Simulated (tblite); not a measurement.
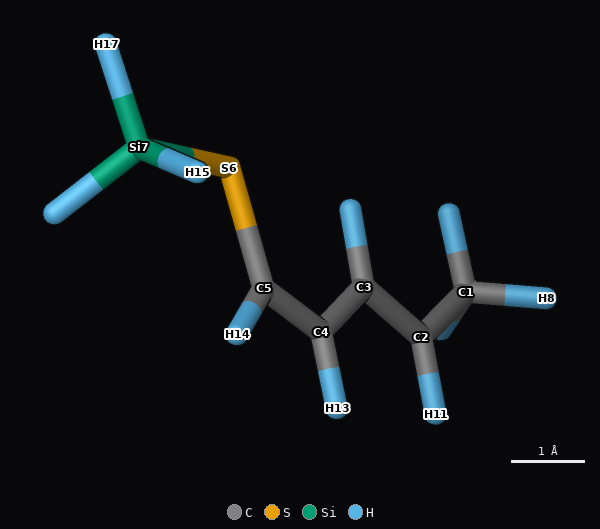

*The input geometry (stick view, seen at a tilt; atoms are numbered from 1 in the order of the input).*

## Geometry relaxation of C₅H₁₀SSi (part 1 of 2)

- system: C₅H₁₀SSi
- method: GFN2-xTB geometry optimisation, gas phase (tblite 0.8.0)

It belongs to a series of runs on one base structure; here: constitutional isomer.

**The input**
```
{"job": {"kind": "relax", "xc": "GFN2-xTB", "basis": "xTB"}, "charge": 0, "multiplicity": 1}
C     -3.332900    -0.764900     1.188800
C     -2.395400    -0.628500     0.034300
C     -1.095600    -0.278500     0.185500
C     -0.198900    -0.147600    -0.948700
C      1.097100     0.192400    -0.902400
S      1.979300     0.586200     0.522600
Si     3.977700     1.050100    -0.137200
H     -4.179000    -0.074200     1.056000
H     -3.725200    -1.787100     1.238600
H     -2.873200    -0.532600     2.154100
H     -2.802200    -0.851100    -0.941800
H     -0.718000    -0.065700     1.176800
H     -0.632100    -0.374600    -1.907000
H      1.627700     0.229800    -1.864800
H      3.911500     2.193000    -1.083800
H      4.531800    -0.137000    -0.820600
H      4.820500     1.402500     1.039700
```

The first line tells a small driver script what to run in tblite; the rest is the geometry in Å.

Hardware: 1 CPU thread, shared host.

Run as:
```bash
OMP_NUM_THREADS=1 python <driver script> task.json out
```

**Log**
```
step      E/eV     max force
  0    -564.68570    1.454
  1    -564.74509    0.834
  2    -564.76476    0.356
  3    -564.77432    0.233
  4    -564.78034    0.211
  5    -564.78578    0.210
  6    -564.79176    0.193
  7    -564.79671    0.259
  8    -564.80111    0.226
  9    -564.80443    0.116
 10    -564.80676    0.120
 11    -564.80866    0.120
 12    -564.81067    0.134
 13    -564.81277    0.115
 14    -564.81437    0.101
 15    -564.81525    0.083
 16    -564.81584    0.066
 17    -564.81646    0.065
 18    -564.81715    0.063
 19    -564.81776    0.054
 20    -564.81822    0.044
 21    -564.81864    0.045
 22    -564.81915    0.062
 23    -564.81973    0.060
 24    -564.82023    0.052
 25    -564.82057    0.051
 26    -564.82084    0.044
 27    -564.82107    0.045
 28    -564.82128    0.042
 29    -564.82144    0.036
 30    -564.82157    0.030
 31    -564.82168    0.033
 32    -564.82175    0.028
 33    -564.82180    0.021
 34    -564.82184    0.018
 35    -564.82190    0.023
 36    -564.82197    0.022
 37    -564.82204    0.019
 38    -564.82209    0.014
 39    -564.82212    0.010
 40    -564.82213    0.011
 41    -564.82215    0.012
 42    -564.82217    0.009
```

**Trajectory as extended XYZ (Å, eV, eV/Å), 28 of the 43 frames kept, from step=0 to step=42**
```
17
Properties=species:S:1:pos:R:3:forces:R:3 step=0 energy=-564.68570
C    -3.3329   -0.7649    1.1888   -0.2900   0.1080   0.0330
C    -2.3954   -0.6285    0.0343    1.1000   0.2270   0.6360
C    -1.0956   -0.2785    0.1855   -0.8440  -0.1590  -0.6420
C    -0.1989   -0.1476   -0.9487   -0.1950  -0.0780   0.8080
C     1.0971    0.1924   -0.9024   -0.2570  -0.1860  -1.4190
S     1.9793    0.5862    0.5226    0.4040   0.2000   0.8610
Si    3.9777    1.0501   -0.1372    0.5840   0.2220  -0.2220
H    -4.1790   -0.0742    1.0560    0.1240  -0.2730   0.0100
H    -3.7252   -1.7871    1.2386   -0.0190   0.1980  -0.0470
H    -2.8732   -0.5326    2.1541    0.1020  -0.0410  -0.3040
H    -2.8022   -0.8511   -0.9418    0.0260   0.0370   0.0000
H    -0.7180   -0.0657    1.1768    0.1110  -0.0040  -0.1410
H    -0.6321   -0.3746   -1.9070   -0.0320  -0.0080  -0.1960
H     1.6277    0.2298   -1.8648    0.0210   0.0750   0.6190
H     3.9115    2.1930   -1.0838   -0.0510  -0.3610   0.2770
H     4.5318   -0.1370   -0.8206   -0.1900   0.2380   0.1340
H     4.8205    1.4025    1.0397   -0.5950  -0.1960  -0.4080
17
Properties=species:S:1:pos:R:3:forces:R:3 step=2 energy=-564.76476
C    -3.3371   -0.7624    1.1890    0.0320  -0.0200   0.0040
C    -2.3861   -0.6284    0.0459    0.1230  -0.0130   0.0680
C    -1.1014   -0.2772    0.1781   -0.2170   0.0100   0.0930
C    -0.2040   -0.1509   -0.9358   -0.0650  -0.1040  -0.2330
C     1.0890    0.1885   -0.9282   -0.0270   0.0520   0.3510
S     1.9895    0.5910    0.5412    0.1210   0.0290  -0.0440
Si    3.9921    1.0555   -0.1431    0.0570   0.0040  -0.1000
H    -4.1768   -0.0809    1.0557   -0.0730  -0.0570  -0.0380
H    -3.7259   -1.7817    1.2369   -0.0480   0.0740  -0.0440
H    -2.8703   -0.5336    2.1460    0.1050   0.0020  -0.1090
H    -2.7993   -0.8490   -0.9374    0.0970   0.0630   0.1810
H    -0.7160   -0.0665    1.1691    0.1080   0.0100  -0.1280
H    -0.6323   -0.3743   -1.9095   -0.0120   0.0160   0.0650
H     1.6314    0.2322   -1.8530    0.2570   0.0670  -0.0450
H     3.9099    2.1833   -1.0764   -0.0450  -0.1160   0.0710
H     4.5266   -0.1306   -0.8171   -0.0890   0.0750   0.0270
H     4.8036    1.3970    1.0287   -0.3240  -0.0900  -0.1180
17
Properties=species:S:1:pos:R:3:forces:R:3 step=3 energy=-564.77432
C    -3.3368   -0.7623    1.1891   -0.0020  -0.0110  -0.0130
C    -2.3857   -0.6297    0.0485    0.1050   0.0140   0.0820
C    -1.1033   -0.2757    0.1799   -0.1230  -0.0200  -0.1030
C    -0.2062   -0.1536   -0.9387    0.0210  -0.0260   0.0030
C     1.0867    0.1888   -0.9254    0.0840   0.0580   0.2100
S     1.9936    0.5923    0.5436    0.0650   0.0090  -0.1010
Si    3.9960    1.0566   -0.1461   -0.1060  -0.0650  -0.0840
H    -4.1778   -0.0832    1.0548   -0.0710  -0.0290  -0.0340
H    -3.7269   -1.7793    1.2357   -0.0560   0.0120  -0.0310
H    -2.8678   -0.5338    2.1424    0.1110   0.0160  -0.0330
H    -2.7966   -0.8472   -0.9325    0.0520   0.0320   0.0790
H    -0.7139   -0.0666    1.1645    0.1500   0.0420   0.0090
H    -0.6324   -0.3738   -1.9085   -0.0650  -0.0190  -0.0620
H     1.6372    0.2339   -1.8521    0.1400   0.0520   0.1070
H     3.9088    2.1792   -1.0737   -0.0450  -0.0110  -0.0180
H     4.5238   -0.1279   -0.8159   -0.0440  -0.0050  -0.0230
H     4.7942    1.3943    1.0243   -0.2150  -0.0470   0.0140
17
Properties=species:S:1:pos:R:3:forces:R:3 step=5 energy=-564.78578
C    -3.3371   -0.7621    1.1890   -0.0330   0.0070   0.0320
C    -2.3839   -0.6314    0.0554    0.0270   0.0350  -0.0100
C    -1.1055   -0.2735    0.1782    0.1380  -0.0010  -0.0190
C    -0.2058   -0.1573   -0.9406    0.0690   0.0460   0.0330
C     1.0874    0.1913   -0.9159    0.0670   0.0040  -0.0680
S     2.0018    0.5947    0.5431   -0.0610  -0.0110   0.0190
Si    3.9939    1.0542   -0.1545   -0.1660  -0.0640  -0.0390
H    -4.1825   -0.0878    1.0519   -0.0220   0.0040  -0.0110
H    -3.7313   -1.7763    1.2326   -0.0360  -0.0450   0.0000
H    -2.8588   -0.5331    2.1364    0.0440   0.0170   0.0310
H    -2.7909   -0.8436   -0.9233   -0.0250  -0.0190  -0.0750
H    -0.7032   -0.0645    1.1583    0.1130   0.0440   0.0200
H    -0.6356   -0.3744   -1.9110    0.0070  -0.0090  -0.0270
H     1.6503    0.2388   -1.8415    0.0040   0.0270   0.2080
H     3.9046    2.1747   -1.0724   -0.0440   0.0990  -0.1230
H     4.5185   -0.1263   -0.8167    0.0180  -0.1250  -0.1030
H     4.7709    1.3885    1.0211   -0.1010  -0.0070   0.1330
17
Properties=species:S:1:pos:R:3:forces:R:3 step=6 energy=-564.79176
C    -3.3381   -0.7619    1.1899   -0.0030   0.0060   0.0190
C    -2.3817   -0.6314    0.0591    0.0010   0.0410  -0.0550
C    -1.1035   -0.2722    0.1773    0.1850  -0.0020   0.0300
C    -0.2037   -0.1584   -0.9420    0.0650   0.0660   0.0240
C     1.0898    0.1932   -0.9106   -0.0360  -0.0380  -0.1230
S     2.0051    0.5957    0.5429   -0.1400  -0.0200   0.1320
Si    3.9879    1.0508   -0.1608   -0.0780  -0.0170  -0.0200
H    -4.1861   -0.0904    1.0498    0.0210   0.0170   0.0120
H    -3.7350   -1.7757    1.2306   -0.0020  -0.0390   0.0200
H    -2.8520   -0.5322    2.1336   -0.0220   0.0070   0.0450
H    -2.7880   -0.8419   -0.9195   -0.0360  -0.0300  -0.1050
H    -0.6934   -0.0620    1.1548    0.0780   0.0360   0.0100
H    -0.6373   -0.3749   -1.9129    0.0670   0.0060   0.0180
H     1.6589    0.2426   -1.8298    0.0040   0.0170   0.1190
H     3.9008    2.1747   -1.0751   -0.0420   0.0900  -0.1270
H     4.5157   -0.1288   -0.8200    0.0230  -0.1330  -0.1140
H     4.7536    1.3847    1.0228   -0.0870  -0.0080   0.1150
17
Properties=species:S:1:pos:R:3:forces:R:3 step=8 energy=-564.80111
C    -3.3384   -0.7616    1.1914    0.0710   0.0000  -0.0430
C    -2.3759   -0.6286    0.0618   -0.0020   0.0240  -0.0620
C    -1.0945   -0.2712    0.1774    0.0300  -0.0190   0.0540
C    -0.1991   -0.1574   -0.9443    0.0010   0.0380   0.0010
C     1.0928    0.1948   -0.9048   -0.0790  -0.0360  -0.0070
S     2.0016    0.5960    0.5497   -0.1500  -0.0220   0.1680
Si    3.9753    1.0449   -0.1722    0.0530   0.0290  -0.0020
H    -4.1902   -0.0934    1.0473    0.0920   0.0240   0.0390
H    -3.7404   -1.7761    1.2289    0.0730   0.0200   0.0340
H    -2.8432   -0.5305    2.1315   -0.1130  -0.0140   0.0330
H    -2.7847   -0.8405   -0.9183    0.0160  -0.0090  -0.0430
H    -0.6732   -0.0560    1.1503    0.0140   0.0090  -0.0010
H    -0.6357   -0.3752   -1.9144    0.1040   0.0180   0.0310
H     1.6747    0.2498   -1.8078    0.0530   0.0060  -0.1060
H     3.8923    2.1784   -1.0859   -0.0360  -0.0270  -0.0470
H     4.5117   -0.1390   -0.8314   -0.0350  -0.0170  -0.0550
H     4.7200    1.3777    1.0309   -0.0910  -0.0260   0.0080
17
Properties=species:S:1:pos:R:3:forces:R:3 step=9 energy=-564.80443
C    -3.3369   -0.7615    1.1909    0.0710   0.0010  -0.0470
C    -2.3733   -0.6266    0.0609    0.0110   0.0040  -0.0340
C    -1.0903   -0.2717    0.1784   -0.0470  -0.0130   0.0240
C    -0.1972   -0.1558   -0.9447   -0.0880  -0.0100  -0.0080
C     1.0925    0.1945   -0.9034    0.0600   0.0140   0.0380
S     1.9959    0.5954    0.5564   -0.0760  -0.0120   0.0870
Si    3.9713    1.0432   -0.1762    0.0240   0.0140   0.0110
H    -4.1894   -0.0937    1.0475    0.0990   0.0240   0.0340
H    -3.7405   -1.7761    1.2292    0.0930   0.0370   0.0240
H    -2.8431   -0.5302    2.1321   -0.1100  -0.0180   0.0210
H    -2.7834   -0.8405   -0.9198    0.0470   0.0090  -0.0020
H    -0.6654   -0.0534    1.1492   -0.0120  -0.0050  -0.0020
H    -0.6324   -0.3749   -1.9143    0.0840   0.0160   0.0120
H     1.6811    0.2525   -1.8021    0.0310   0.0000  -0.1100
H     3.8882    2.1797   -1.0916   -0.0360  -0.0810  -0.0040
H     4.5097   -0.1438   -0.8373   -0.0690   0.0490  -0.0160
H     4.7062    1.3748    1.0348   -0.0820  -0.0280  -0.0270
17
Properties=species:S:1:pos:R:3:forces:R:3 step=11 energy=-564.80866
C    -3.3320   -0.7612    1.1885    0.0160   0.0080   0.0060
C    -2.3703   -0.6244    0.0585    0.0250  -0.0180   0.0220
C    -1.0871   -0.2725    0.1800   -0.0360   0.0200  -0.0390
C    -0.1967   -0.1535   -0.9444    0.0270  -0.0120  -0.0010
C     1.0943    0.1944   -0.9015    0.0730   0.0290   0.0350
S     1.9863    0.5941    0.5673    0.0560   0.0050  -0.0600
Si    3.9664    1.0416   -0.1794   -0.0940  -0.0290   0.0340
H    -4.1829   -0.0923    1.0494    0.0510   0.0340  -0.0030
H    -3.7354   -1.7746    1.2308    0.0720   0.0050  -0.0080
H    -2.8486   -0.5308    2.1342   -0.0290  -0.0050   0.0230
H    -2.7798   -0.8401   -0.9223    0.0540   0.0190   0.0100
H    -0.6581   -0.0510    1.1483   -0.0430  -0.0210   0.0040
H    -0.6247   -0.3739   -1.9145    0.0240   0.0050  -0.0350
H     1.6884    0.2552   -1.8003   -0.0350  -0.0080  -0.0080
H     3.8818    2.1770   -1.0983   -0.0390  -0.1000   0.0210
H     4.5037   -0.1464   -0.8447   -0.0880   0.0810   0.0130
H     4.6878    1.3704    1.0384   -0.0350  -0.0150  -0.0150
17
Properties=species:S:1:pos:R:3:forces:R:3 step=12 energy=-564.81067
C    -3.3291   -0.7608    1.1873   -0.0130   0.0120   0.0380
C    -2.3687   -0.6240    0.0579    0.0300  -0.0160   0.0300
C    -1.0865   -0.2722    0.1800    0.0260   0.0350  -0.0520
C    -0.1955   -0.1528   -0.9442    0.0780  -0.0040  -0.0020
C     1.0963    0.1950   -0.8998    0.0320   0.0180  -0.0050
S     1.9834    0.5937    0.5713    0.0760   0.0080  -0.0820
Si    3.9621    1.0403   -0.1798   -0.1220  -0.0340   0.0430
H    -4.1782   -0.0907    1.0504    0.0110   0.0400  -0.0240
H    -3.7307   -1.7736    1.2314    0.0410  -0.0270  -0.0220
H    -2.8525   -0.5313    2.1358    0.0260   0.0070   0.0340
H    -2.7764   -0.8393   -0.9230    0.0370   0.0130  -0.0020
H    -0.6562   -0.0506    1.1478   -0.0490  -0.0210   0.0060
H    -0.6202   -0.3732   -1.9155    0.0090   0.0030  -0.0360
H     1.6909    0.2561   -1.8004   -0.0580  -0.0100   0.0460
H     3.8778    2.1724   -1.1006   -0.0430  -0.0740   0.0110
H     4.4983   -0.1450   -0.8476   -0.0780   0.0540   0.0080
H     4.6781    1.3679    1.0392   -0.0040  -0.0030   0.0100
17
Properties=species:S:1:pos:R:3:forces:R:3 step=14 energy=-564.81437
C    -3.3236   -0.7592    1.1873   -0.0140   0.0120   0.0460
C    -2.3632   -0.6238    0.0583    0.0250   0.0050   0.0140
C    -1.0825   -0.2695    0.1777    0.0810   0.0240  -0.0220
C    -0.1894   -0.1517   -0.9451    0.0260  -0.0070  -0.0170
C     1.1015    0.1970   -0.8959   -0.0120  -0.0010  -0.0570
S     1.9806    0.5932    0.5762   -0.0010  -0.0040  -0.0120
Si    3.9471    1.0361   -0.1792   -0.0380   0.0020   0.0420
H    -4.1689   -0.0857    1.0503   -0.0340   0.0180  -0.0450
H    -3.7198   -1.7731    1.2310   -0.0130  -0.0400  -0.0340
H    -2.8571   -0.5316    2.1406    0.0940   0.0220   0.0290
H    -2.7674   -0.8369   -0.9241    0.0010  -0.0010  -0.0010
H    -0.6535   -0.0505    1.1464   -0.0330  -0.0090   0.0100
H    -0.6103   -0.3716   -1.9189    0.0060   0.0050  -0.0090
H     1.6948    0.2582   -1.7970   -0.0340  -0.0060   0.0460
H     3.8663    2.1598   -1.1054   -0.0510  -0.0080  -0.0150
H     4.4827   -0.1406   -0.8541   -0.0460  -0.0230  -0.0110
H     4.6558    1.3620    1.0418    0.0410   0.0120   0.0360
17
Properties=species:S:1:pos:R:3:forces:R:3 step=16 energy=-564.81584
C    -3.3218   -0.7581    1.1894    0.0230   0.0050  -0.0010
C    -2.3593   -0.6233    0.0593    0.0020   0.0110   0.0050
C    -1.0783   -0.2677    0.1759   -0.0050  -0.0110   0.0160
C    -0.1861   -0.1519   -0.9468   -0.0220  -0.0060  -0.0130
C     1.1032    0.1980   -0.8959   -0.0150  -0.0020  -0.0050
S     1.9789    0.5927    0.5773   -0.0550  -0.0120   0.0340
Si    3.9399    1.0345   -0.1768    0.0430   0.0180   0.0170
H    -4.1670   -0.0831    1.0480    0.0040  -0.0210  -0.0190
H    -3.7163   -1.7746    1.2289   -0.0040   0.0190  -0.0180
H    -2.8537   -0.5306    2.1436    0.0560   0.0100  -0.0170
H    -2.7638   -0.8360   -0.9240    0.0000   0.0000   0.0250
H    -0.6538   -0.0507    1.1466    0.0030   0.0050   0.0090
H    -0.6063   -0.3707   -1.9209   -0.0020   0.0000  -0.0110
H     1.6953    0.2588   -1.7942    0.0280   0.0020  -0.0330
H     3.8589    2.1544   -1.1080   -0.0490   0.0000  -0.0050
H     4.4739   -0.1401   -0.8570   -0.0420  -0.0260   0.0000
H     4.6494    1.3603    1.0447    0.0360   0.0090   0.0150
17
Properties=species:S:1:pos:R:3:forces:R:3 step=17 energy=-564.81646
C    -3.3207   -0.7575    1.1905    0.0330   0.0020  -0.0220
C    -2.3577   -0.6227    0.0598   -0.0080   0.0080   0.0020
C    -1.0764   -0.2672    0.1755   -0.0420  -0.0220   0.0230
C    -0.1854   -0.1521   -0.9478   -0.0270  -0.0020  -0.0060
C     1.1034    0.1983   -0.8966   -0.0050   0.0000   0.0180
S     1.9768    0.5921    0.5784   -0.0460  -0.0090   0.0290
Si    3.9382    1.0345   -0.1751    0.0420   0.0120   0.0080
H    -4.1665   -0.0826    1.0463    0.0270  -0.0330   0.0010
H    -3.7153   -1.7748    1.2275    0.0070   0.0440  -0.0040
H    -2.8503   -0.5298    2.1445    0.0240   0.0010  -0.0400
H    -2.7625   -0.8357   -0.9234    0.0000   0.0000   0.0280
H    -0.6542   -0.0508    1.1471    0.0210   0.0090   0.0050
H    -0.6050   -0.3704   -1.9220   -0.0110  -0.0040  -0.0140
H     1.6958    0.2590   -1.7939    0.0430   0.0050  -0.0480
H     3.8545    2.1525   -1.1091   -0.0450  -0.0030   0.0060
H     4.4693   -0.1408   -0.8581   -0.0420  -0.0150   0.0110
H     4.6489    1.3602    1.0465    0.0300   0.0060   0.0020
17
Properties=species:S:1:pos:R:3:forces:R:3 step=19 energy=-564.81776
C    -3.3161   -0.7559    1.1917    0.0220  -0.0020  -0.0350
C    -2.3546   -0.6213    0.0612   -0.0080  -0.0010  -0.0150
C    -1.0735   -0.2669    0.1755   -0.0340  -0.0160   0.0060
C    -0.1846   -0.1526   -0.9500   -0.0050   0.0090   0.0060
C     1.1039    0.1988   -0.8980    0.0110  -0.0020   0.0180
S     1.9700    0.5904    0.5826    0.0100   0.0040  -0.0090
Si    3.9352    1.0347   -0.1705   -0.0160  -0.0100   0.0020
H    -4.1629   -0.0830    1.0428    0.0370  -0.0200   0.0340
H    -3.7118   -1.7730    1.2242    0.0160   0.0390   0.0250
H    -2.8417   -0.5280    2.1442   -0.0200  -0.0060  -0.0500
H    -2.7595   -0.8350   -0.9208   -0.0130  -0.0040  -0.0020
H    -0.6538   -0.0504    1.1483    0.0430   0.0120  -0.0110
H    -0.6022   -0.3699   -1.9254   -0.0270  -0.0080   0.0010
H     1.6990    0.2596   -1.7950    0.0240   0.0070  -0.0080
H     3.8415    2.1472   -1.1113   -0.0320  -0.0030   0.0270
H     4.4555   -0.1430   -0.8598   -0.0320  -0.0030   0.0300
H     4.6486    1.3599    1.0505    0.0220   0.0040  -0.0210
17
Properties=species:S:1:pos:R:3:forces:R:3 step=20 energy=-564.81822
C    -3.3138   -0.7553    1.1912    0.0070  -0.0020  -0.0230
C    -2.3537   -0.6207    0.0613    0.0020  -0.0040  -0.0240
C    -1.0729   -0.2671    0.1757    0.0030  -0.0020  -0.0090
C    -0.1844   -0.1525   -0.9507    0.0080   0.0100   0.0050
C     1.1043    0.1989   -0.8982    0.0100  -0.0050   0.0010
S     1.9676    0.5899    0.5843    0.0250   0.0070  -0.0170
Si    3.9337    1.0346   -0.1687   -0.0360  -0.0120   0.0040
H    -4.1606   -0.0836    1.0423    0.0180   0.0020   0.0350
H    -3.7100   -1.7713    1.2236    0.0110   0.0090   0.0300
H    -2.8390   -0.5274    2.1429   -0.0150  -0.0020  -0.0300
H    -2.7586   -0.8348   -0.9199   -0.0200  -0.0070  -0.0240
H    -0.6526   -0.0500    1.1483    0.0390   0.0090  -0.0190
H    -0.6016   -0.3698   -1.9266   -0.0260  -0.0060   0.0150
H     1.7008    0.2601   -1.7955    0.0040   0.0050   0.0210
H     3.8356    2.1450   -1.1115   -0.0260   0.0020   0.0290
H     4.4494   -0.1438   -0.8598   -0.0240  -0.0060   0.0310
H     4.6486    1.3598    1.0515    0.0200   0.0030  -0.0260
```

The GFN2-xTB geometry optimisation behind this (17 atoms in its input) needed 1.9 s on one thread of Intel Xeon at 2.5 GHz, with a peak memory of 0.18 GiB. The machine was shared with other jobs.
